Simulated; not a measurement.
CH2BN (BH2(CN)): methods side by side

CH2BN: 5 atoms, total charge 0, spin state singlet. SMILES: `[H]B([H])C#N`. The coordinates come from a GFN2-xTB relaxation.

```tsv
atom	x (Å)	y (Å)	z (Å)
B	0.3037	0.5276	0.0085
H	1.4689	0.5060	0.0583
H	-0.2983	1.5260	-0.0270
C	-0.4507	-0.7816	-0.0120
N	-1.0237	-1.7779	-0.0278
```

Each level gives the vertical ionisation energy (to the doublet cation) (eV). The values are calculated.

| level | kind | program | value (eV) | CPU time (all runs) |
| --- | --- | --- | --- | --- |
| SVWN5/STO-3G | LDA | unnamed code | 11.43 | 1.9 s |
| revPBE/STO-3G | GGA | unnamed code | 11.43 | 3.3 s |
| r2SCAN/STO-3G | meta-GGA | unnamed code | 11.56 | 7.9 s |
| BHLYP/STO-3G | global hybrid | unnamed code | 11.67 | 2.5 s |
| PBE0/STO-3G | global hybrid | unnamed code | 11.70 | 3.3 s |
| HSE06/STO-3G | range-separated hybrid | unnamed code | 11.68 | 4.5 s |
| wB97X/STO-3G | range-separated hybrid | unnamed code | 11.84 | 14 s |
| B2PLYP/STO-3G | double hybrid | unnamed code | 11.71 | 3.7 s |
| MP2/STO-3G | perturbation theory | unnamed code | 11.70 | 0.32 s |
| CCSDTQ/STO-3G | coupled cluster or CI | unnamed code | 10.80 | 60 s |

The values span 10.80 to 11.84 eV. Spin contamination of the reference (⟨S²⟩ at least 0.1 too high) touches MP2/STO-3G, CCSDTQ/STO-3G. All rows use very small basis sets, so even the best lies far from the true value. CPU times are rough (shared hosts): they show what a rung costs within a factor of a few.

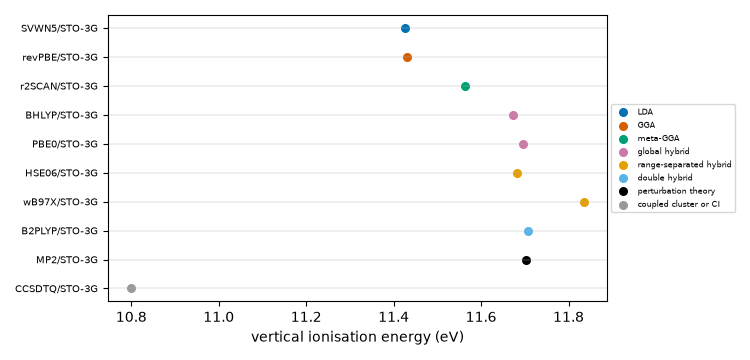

The values of the table, level by level.

Hardware for the timed run behind this: one thread of Arm Neoverse V2. The machine was shared with other jobs. The program was a development build.
